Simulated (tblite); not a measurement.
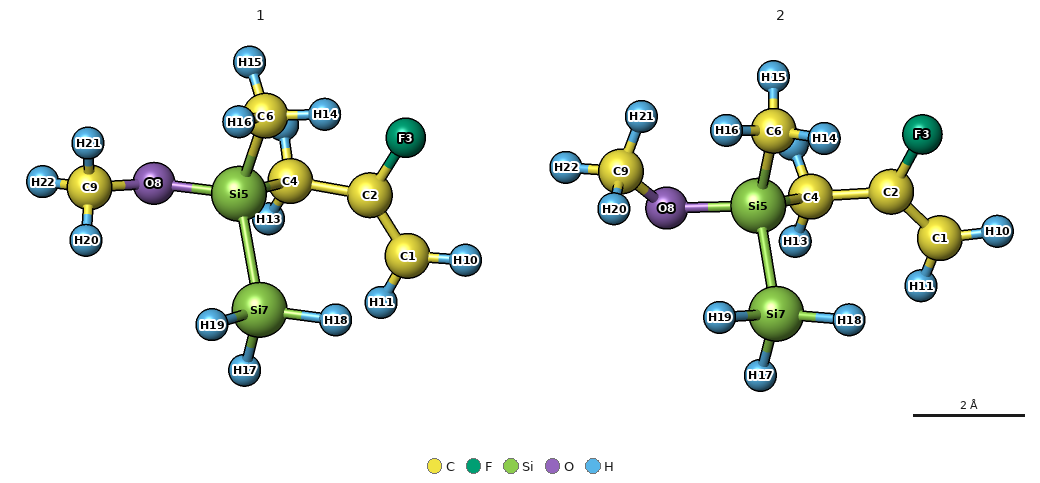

Two geometries of C₅H₁₃FOSi₂, drawn at one scale. One is the start of a relaxation, the other its converged end. Style: ball-and-stick. Shown at a tilt.

Computed with GFN2-xTB geometry optimisation, gas phase (tblite 0.8.0). 

Q: Which geometry has the lower energy?

A: Structure 1 is the relaxed one. The largest move after the best rigid fit is that of an H atom, 0.87 Å. Largest moves by element: H 0.87 Å, C 0.49 Å, O 0.47 Å, Si 0.22 Å, F 0.15 Å. Among the contacts that change: O–Si 1.738 → 1.639 Å, C–Si 1.835 → 1.922 Å, Si–Si 2.239 → 2.320 Å, C–Si 1.854 → 1.912 Å. Among the angles between lasting bonds that change: Si–O–C 111.6° → 127.1°, Si–Si–O 104.9° → 112.5°, C–C–Si 116.9° → 109.8°. Among other motions, groups turn about O–Si by about 40°, C–Si by about 25°. After 135 geometry steps the energy has fallen by 0.821 eV.

Run time: the GFN2-xTB geometry optimisation behind this (22 atoms in its input) needed 1.4 s of wall time on one thread of Arm Neoverse V1, with a peak memory of 0.18 GiB. The host was shared, so the time is rough.
